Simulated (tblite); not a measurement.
**C6H7N (3-methylpyridine): GFN1-xTB**

What is the vertical singlet–triplet gap of C6H7N (3-methylpyridine) at GFN1-xTB? 

The results are computed with tblite 0.8.0.

14 further runs of the same task are left out: 14 set aside as unsound or not needed.

## Step 1: The system as given

C6H7N has 14 atoms, charge 0, and is taken as a singlet. SMILES: `Cc1cccnc1`. The coordinates come from a GFN2-xTB relaxation.

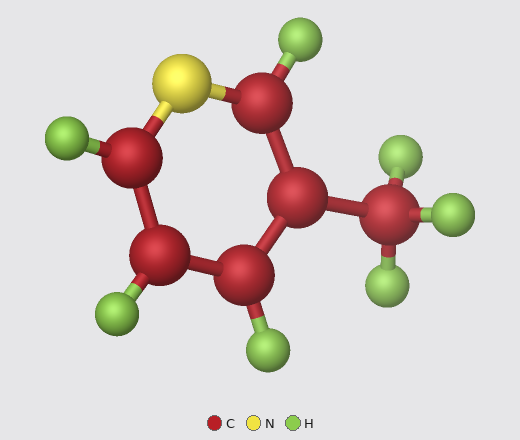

The structure, seen from a chosen angle (carbon red, nitrogen yellow, hydrogen green).

## Step 2: Energy and forces at GFN1-xTB

Contents of run.py:

```python
import json
import numpy as np
from ase import Atoms
from tblite.ase import TBLite
from ase.units import kcal, mol as mol_
from ase.units import Debye

molecule = Atoms(
    symbols=["C", "C", "C", "C", "C", "N", "C", "H", "H", "H", "H", "H", "H", "H"],
    positions=[
        [0.522640, -1.517380, 1.324650],
        [0.226060, -0.410740, 0.362770],
        [-1.058630, -0.186400, -0.118730],
        [-1.284640, 0.864040, -0.992230],
        [-0.209320, 1.659840, -1.355510],
        [1.018110, 1.460210, -0.907360],
        [1.223880, 0.455590, -0.076190],
        [-0.157760, -2.352900, 1.175550],
        [0.401550, -1.161160, 2.348050],
        [1.546200, -1.866010, 1.208410],
        [-1.872200, -0.830330, 0.186920],
        [-2.271860, 1.059240, -1.382410],
        [-0.329790, 2.493040, -2.035380],
        [2.245760, 0.332960, 0.261470],
    ],
)
start = molecule.get_positions()

molecule.calc = TBLite(method="GFN1-xTB", accuracy=0.1, spin_polarization=1.0)
print(f"Potential energy: {molecule.get_potential_energy() / (kcal / mol_):.6f} kcal/mol")
print(f"Dipole: {np.linalg.norm(molecule.get_dipole_moment()) / Debye:.4f} D")
print("Charges:", np.round(molecule.get_charges(), 4))
print("Forces (eV/angstrom):")
for a, F in zip(molecule, molecule.get_forces()):
    print(f"{a.symbol:<2} {F[0]:11.6f} {F[1]:11.6f} {F[2]:11.6f}")
json.dump(dict(energy=molecule.get_potential_energy(), forces=molecule.get_forces().tolist(), dipole=molecule.get_dipole_moment().tolist(), charges=molecule.get_charges().tolist(),
               symbols=molecule.get_chemical_symbols(), start=start.tolist(), final=molecule.positions.tolist()), open("results.json", "w"))
```

Started as:

```
$ python run.py
```

The log of the run:

```text
------------------------------------------------------------
  cycle        total energy    energy error   density error
------------------------------------------------------------
      1     -19.56315614898  -1.9878129E+01   4.6576657E-01
      2     -19.62537384550  -6.2217697E-02   2.7643228E-01
      3     -19.62320309550   2.1707500E-03   5.9772456E-02
      4     -19.62627791044  -3.0748149E-03   7.1746573E-03
      5     -19.62671706116  -4.3915072E-04   4.1113321E-04
      6     -19.62671773911  -6.7795507E-07   1.0402130E-04
      7     -19.62671776029  -2.1178401E-08   3.0711510E-05
      8     -19.62671776242  -2.1303954E-09   7.5549798E-06
      9     -19.62671776264  -2.1892888E-10   2.1109151E-06
     10     -19.62671776265  -6.4801498E-12   4.7602899E-07
------------------------------------------------------------

 total:                                   0.026 sec
Potential energy: -12315.951337 kcal/mol
Dipole: 2.4771 D
Charges: [-0.0886 -0.0085 -0.0183 -0.0516  0.1374 -0.3267  0.1298  0.0379  0.043
  0.0377  0.03    0.0336  0.0227  0.0216]
Forces (eV/angstrom):
C     0.020612   -0.064329    0.086596
C    -0.062414    0.289249   -0.247686
C    -0.067446   -0.106221    0.068676
C     0.189712    0.001915    0.040791
C    -0.273166    0.158114   -0.188774
N     0.136272    0.123707   -0.072523
C     0.232014   -0.269997    0.281737
H    -0.043284   -0.075737   -0.010474
H    -0.009541    0.018864    0.078195
H     0.085389   -0.048673   -0.006825
H    -0.121608   -0.077842    0.032821
H    -0.123924    0.020993   -0.046212
H    -0.107150    0.111560   -0.110157
H     0.144534   -0.081603    0.093835
```

Run time: 0.44 s. Hardware: 1 thread of Intel Xeon at 2.50GHz (Skylake/Cascade Lake), shared host.

## Step 3: The triplet

Contents of script.py:

```python
import json
import numpy as np
from tblite.interface import Calculator

symbols = ["C", "C", "C", "C", "C", "N", "C", "H", "H", "H", "H", "H", "H", "H"]
numbers = np.array([6, 6, 6, 6, 6, 7, 6, 1, 1, 1, 1, 1, 1, 1])
positions = np.array([  # bohr
    [0.987646, -2.867433, 2.503226],
    [0.427191, -0.776186, 0.685536],
    [-2.000521, -0.352245, -0.224367],
    [-2.427618, 1.632799, -1.875043],
    [-0.395557, 3.136643, -2.561543],
    [1.923949, 2.759397, -1.714662],
    [2.312798, 0.860940, -0.143978],
    [-0.298123, -4.446337, 2.221468],
    [0.758820, -2.194274, 4.437171],
    [2.921895, -3.526248, 2.283564],
    [-3.537945, -1.569096, 0.353228],
    [-4.293193, 2.001674, -2.612376],
    [-0.623213, 4.711163, -3.846311],
    [4.243871, 0.629203, 0.494107],
])

calc = Calculator("GFN1-xTB", numbers, positions, charge=0, uhf=2)
calc.set("accuracy", 0.1)
calc.add("spin-polarization", 1.0)
result = calc.singlepoint()

print(f"total energy: {result.get('energy') * 627.5095:.8f} kcal/mol")
eps = np.atleast_2d(result.get("orbital-energies")) * 27.211386
occ = np.atleast_2d(result.get("orbital-occupations"))
filled = occ.sum(axis=0) if eps.shape[0] == 1 else occ[0]
homo = np.nonzero(filled > 0.5)[0].max()
print("  MO   occupation   energy/eV")
for i in range(max(0, homo - 4), min(eps.shape[1], homo + 5)):
    print(f"{i + 1:4d} {filled[i]:10.4f} {eps[0, i]:12.4f}")
mu = result.get("dipole") * 2.541746
print(f"Dipole moment: {np.linalg.norm(mu):.4f} D, components " + " ".join(f"{c:.4f}" for c in mu))
q = result.get("charges")
g = result.get("gradient")
print("atom     charge      dE/dx        dE/dy        dE/dz   (Eh/bohr)")
for i, s in enumerate(symbols):
    print(f"{s:<2}{i + 1:<3} {q[i]:9.4f} {g[i, 0]:12.7f} {g[i, 1]:12.7f} {g[i, 2]:12.7f}")
print(f"gradient norm {np.linalg.norm(g):.6f} Eh/bohr")
out = {k: np.asarray(result.get(k)).tolist() for k in ("energy", "gradient", "charges", "dipole", "orbital-energies", "orbital-occupations")}
out.update(symbols=symbols, positions=(positions * 0.529177210903).tolist())
json.dump(out, open("results.json", "w"))
```

Started as:

```
$ python script.py
```

The log of the run:

```text
------------------------------------------------------------
  cycle        total energy    energy error   density error
------------------------------------------------------------
      1     -19.36998481209  -1.9684958E+01   4.8739938E-01
      2     -19.39022717414  -2.0242362E-02   3.3729508E-01
      3     -19.36551371258   2.4713462E-02   2.1095445E-01
      4     -19.47983944051  -1.1432573E-01   8.4831713E-02
      5     -19.49069412013  -1.0854680E-02   6.6715357E-02
      6     -19.49091625422  -2.2213408E-04   5.6392402E-02
      7     -19.49539122994  -4.4749757E-03   2.2782588E-02
      8     -19.49584469486  -4.5346492E-04   6.6774700E-03
      9     -19.49588145844  -3.6763586E-05   3.6913854E-03
     10     -19.49590094690  -1.9488456E-05   1.0339544E-03
     11     -19.49590067763   2.6926580E-07   1.1310471E-03
     12     -19.49590123359  -5.5595607E-07   5.9618206E-04
     13     -19.49590151914  -2.8555172E-07   6.6748868E-05
     14     -19.49590152676  -7.6242124E-09   4.9134499E-05
     15     -19.49590152894  -2.1727189E-09   1.8002467E-05
     16     -19.49590152907  -1.3196555E-10   5.2896344E-06
     17     -19.49590152910  -3.0347280E-11   2.1868461E-06
     18     -19.49590152911  -6.0040861E-12   1.0840181E-06
------------------------------------------------------------

 total:                                   0.049 sec
total energy: -12233.86342058 kcal/mol
  MO   occupation   energy/eV
  15     1.0000     -12.9125
  16     1.0000     -12.4287
  17     1.0000     -11.9292
  18     1.0000     -11.7759
  19     1.0000      -7.7262
  20     0.0000      -7.0575
  21     0.0000      -3.9289
  22     0.0000      -3.6946
  23     0.0000      -2.8689
Dipole moment: 0.5878 D, components -0.0057 -0.4338 0.3966
atom     charge      dE/dx        dE/dy        dE/dz   (Eh/bohr)
C 1     -0.0837   -0.0048161   -0.0015701   -0.0017506
C 2      0.0172   -0.0254349   -0.0151025    0.0065527
C 3     -0.1297    0.0206482    0.0172121   -0.0088085
C 4     -0.0308   -0.0192983   -0.0227178    0.0130265
C 5      0.0884    0.0491961   -0.0213409    0.0287290
N 6     -0.2056    0.0036565    0.0000481    0.0004310
C 7      0.0732   -0.0258644    0.0430581   -0.0393772
H 8      0.0423    0.0007571    0.0005721    0.0014489
H 9      0.0407    0.0003088   -0.0002428   -0.0018469
H 10     0.0347   -0.0018862    0.0017725   -0.0003195
H 11     0.0408    0.0010485    0.0005366   -0.0001520
H 12     0.0375   -0.0004648   -0.0037959    0.0027474
H 13     0.0366    0.0045922   -0.0021185    0.0027928
H 14     0.0384   -0.0024427    0.0036888   -0.0034737
gradient norm 0.103418 Eh/bohr
```

Wall time 0.43 s (1 thread of Intel Xeon at 2.50GHz (Skylake/Cascade Lake), shared host).

## Step 4: What came out

Level: GFN1-xTB.

| quantity | value |
| --- | --- |
| singlet: total energy | -19.62672 Eh |
| singlet: dipole moment | 2.48 D |
| singlet: largest force on an atom | 0.454 eV/Å |
| triplet: total energy | -19.49590 Eh |
| triplet: dipole moment | 0.59 D |
| triplet: HOMO energy (as the program lists it) | -7.73 eV |
| triplet: LUMO energy (as the program lists it) | -7.06 eV |
| triplet: largest force on an atom | 3.282 eV/Å |
| vertical energy of the triplet above the singlet | 3.560 eV |

At this shape the triplet lies 3.56 eV (343 kJ/mol) above the singlet. The largest force (singlet) is 0.45 eV/Å: the shape isn't a stationary point for this species at this level. Mulliken charges (singlet) run from -0.33 on N6 to +0.14 on C5.
